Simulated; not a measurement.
# AgB: one candidate of a structure search, part 2 of 2

Aim: relax a trial structure of AgB and see where it ends.

DFT PBE, scalar-relativistic, plane waves, PAW. Earlier steps stand in the parts before.

## 4. Relaxation on the finer mesh

The end of the coarse run is made exact in the group found at a tolerance of 0.06 Å and reduced to its primitive cell.

Input file input.yaml:

```yaml
crystal:
  lattice:
    - [2.674946576, 0.0, 0.0]
    - [0.0, 2.674946576, 0.0]
    - [0.0, 0.0, 4.2734493619]
  atoms:
    - { symbol: Ag, position: [0.5, 0.5, 0.0] }
    - { symbol: B, position: [0.5, 0.5, 0.5] }
basis:
  ecutwfc: 420
kpoints:
  mp_grid: { grid: [20, 20, 14] }
hamiltonian:
  xc: pbe
scf:
  occupations: { method: gaussian, width: 0.1 }
output:
  forces: true
  stress: true
  eigenvalues: true
  write_density: true
  write_potential: true
  elf: true
  volumetric_format: npy
relax:
  adjacent_minimum: "off"
  f_tol: 0.01
  max_steps: 80
  cell: { stress_tol: 0.05 }
```

Run with:

```console
$ dft run input.yaml --threads 1 --pin off --max-ram 2560MiB --backend cpu --events-out ev --progress --plain --runs-dir out
```

What it wrote (excerpt; [...] marks lines left out):

```text
Warning: RAYON_NUM_THREADS=1 ignored (pool sized by the plan → 1); use --threads N
[...]
Pseudopotentials: kind: paw
Pseudopotential: Ag, paw, valence charge 19, recommended cutoff 420 eV (normal), Ag.paw
Pseudopotential: B, paw, valence charge 3, recommended cutoff 420 eV (normal), B.paw
Functional definition: PBE
[...]
Crystal: 2 atoms, lattice volume = 30.578 Å³
Basis set: ecut = 420 eV, 611 PW (Γ), exchange–correlation on 36×36×60 points (8 copies of the dense FFT grid, shifted against one another)
Bands: 15, of which v1, the nominal top of the filled ones, is band 11 counted from 1 (10 counted from 0)
Symmetry: 16 space group operations
Space group: P4/mmm (ITA 123), of the structure as read, at distance tolerance 3.1e-5 Å
k-points: 528 of 5600
[...]
SCF iter   1: F=—  HF=-7743.366842 eV  |F-HF|=—  |Δ(HF+E_count)|=         —  Δρ=5.70e-3  dr2=1.67e-2  ethr=1.77e-3  ⟨swp⟩=4.4  Hψ=35182  notcnv=0
[...]
  atom   1  Ag     0.00000000     0.00000000     0.00000000
  atom   2  B      0.00000000     0.00000000     0.00000000
[...]
--- Stress (GPa, compression-positive) ---
        0.010545       0.000000       0.000000
        0.000000       0.010545       0.000000
        0.000000       0.000000      -0.000097
  P = ⅓ Tr σ = 0.0070 GPa (0.070 kbar)
--- Band table (eV; the first three rows and the last of 528) ---
  k-point 0: bands = ["-81.3731", "-44.9761", "-44.6472", "-44.6472", "1.5025", "4.6686", "4.7044", "7.1618", "7.1618", "7.9403", "9.1026", "13.0274", "16.6646", "16.6646", "23.4604"]
[...]
--- Relaxed structure (4 steps of the walk, 4 accepted, 1 SCFs on fresh bases) ---
  F+E_penalty+E_count = -7743.36561865 eV   max|allowed force component| = 1.528e-29 eV/Å   (the final SCF, on the basis selected at the relaxed cell)
  cell:  # Å, volume = 30.4434 Å³
    - [2.662479417551523, 7.207711469763042e-35, 0.0]
    - [7.207711469763042e-35, 2.662479417551523, 0.0]
    - [0.0, 0.0, 4.294578441439524]
  atoms:
    - { symbol: Ag, position: [0.5, 0.5, 0.0] }
    - { symbol: B, position: [0.5, 0.5, 0.5] }
```

Run time: 50 s. Hardware: 1 thread of Intel Xeon at 2.80GHz (Skylake/Cascade Lake), shared host; peak memory 0.57 GiB.

Relaxation path:

```csv
step,E - E(step 1) (eV/cell),largest force component (eV/Å),pressure (GPa),volume (Å³)
1,0.0000,0.0000,0.12,30.58
2,-0.0011,0.0000,0.25,30.42
3,-0.0012,0.0000,-0.15,30.49
4,-0.0013,0.0000,0.01,30.44
5,-0.0012,0.0000,0.01,30.44
```

Step 1 is the start. Step 5 repeats the geometry before it on a plane-wave basis chosen anew for that cell, so its energy need not be comparable with the rows above.

|  | before | after | change |
| --- | --- | --- | --- |
| a (Å) | 2.675 | 2.662 | -0.5 % |
| b (Å) | 2.675 | 2.662 | -0.5 % |
| c (Å) | 4.273 | 4.295 | +0.5 % |
| volume (Å³/atom) | 15.29 | 15.22 | -0.4 % |
| shortest distance (Å) | 2.137 | 2.147 | +0.5 % |
| space group (0.01 Å) | P4/mmm | P4/mmm | same |

Forces and stress were held to the start's 16 operations: a distortion of lower symmetry was not tested.

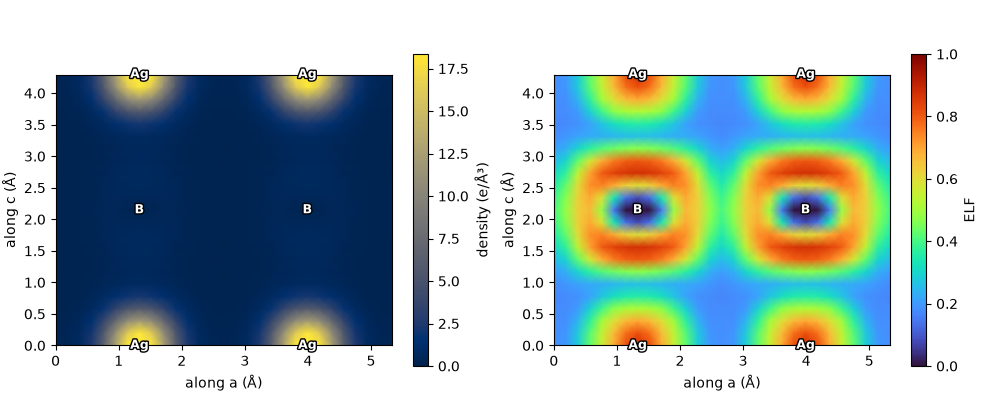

Density (left) and ELF (right) in a lattice plane of the grid's cell (edges 2.66 and 4.29 Å, at 0.500 of the third edge), which holds Ag and B. Only atoms in the plane are labelled; the density scale stops at 18.36 e/Å³. Both are smooth fields of the valence electrons: close to the nuclei they are not physical.

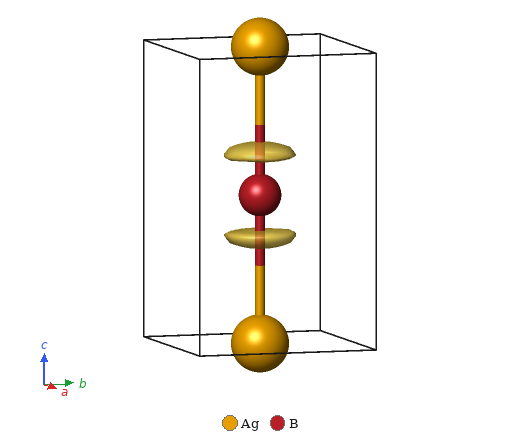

Surface of ELF = 0.81, drawn in one cell.

Maxima of ELF outside the ion cores: 0.87 in the shell around B, 0.6 Å from B.

## 5. A run with other settings

Input file input.yaml:

```yaml
crystal:
  lattice:
    - [2.6624794176, 0.0, 0.0]
    - [0.0, 2.6624794176, 0.0]
    - [0.0, 0.0, 4.2945784414]
  atoms:
    - { symbol: Ag, position: [0.5, 0.5, 0.0] }
    - { symbol: B, position: [0.5, 0.5, 0.5] }
basis:
  ecutwfc: "400 K"
kpoints:
  mp_grid: { grid: [20, 20, 14] }
hamiltonian:
  xc: pbe
scf:
  occupations: { method: gaussian, width: 0.1 }
  max_iter: 60
output:
  forces: true
  eigenvalues: true
  stress: true
```

Run with:

```console
$ dft run input.yaml --threads 1 --pin off --max-ram 2560MiB --backend cpu --events-out ev --progress --plain --runs-dir out
```

What it wrote:

```text
Error: inconsistent input (basis.ecutwfc, kpoints): the smallest per-k basis holds n_pw = 0 plane waves (k-point 1, counted from 0 among those solved) but the deck needs at least 12 band(s) per channel, and no run solves more bands than the smallest per-k basis has plane waves; raise basis.ecutwfc until the smallest per-k basis, which caps the automatic band count, holds at least 12 plane waves
```

Run time: 0.08 s. Hardware: 1 thread of Intel Xeon at 2.80GHz (Skylake/Cascade Lake), shared host; peak memory 0.091 GiB.

## 6. What went wrong

The program refused the input before any cycle. Its message: «inconsistent input (basis.ecutwfc, kpoints): the smallest per-k basis holds n_pw = 0 plane waves (k-point 1, counted from 0 among those solved) but the deck needs at least 12 band(s) per channel ...»

In the input, basis.ecutwfc is 400 K. The trouble is the unit typed with the number. At this value the smallest basis holds 0 plane waves, fewer than the 12 bands to be solved.

The cure: set basis.ecutwfc to 420.

## 7. Results

The summary covers parts 1 to 2. Changes of volume or cell count from the first structure of part 1.

```
                              quantity                                                                      value
symmetry at the end (tolerance 0.05 Å)                                               space group P4/mmm (No. 123)
                     conventional cell  a = 2.662 Å, b = 2.662 Å, c = 4.295 Å, α = 90.00°, β = 90.00°, γ = 90.00°
                                volume                                                              15.22 Å³/atom
              energy over the elements                                                              +1.55 eV/atom
                       gap on the mesh                                                               none (metal)
```

**Reading.** The symmetry goes from space group P4mm (No. 99) to space group P4/mmm (No. 123), and the volume per atom grows by 11.2 % from the first guess. With a positive formation energy it can't be a ground state. No finished test with a distortion of lower symmetry is shown, so the end may be a saddle point.
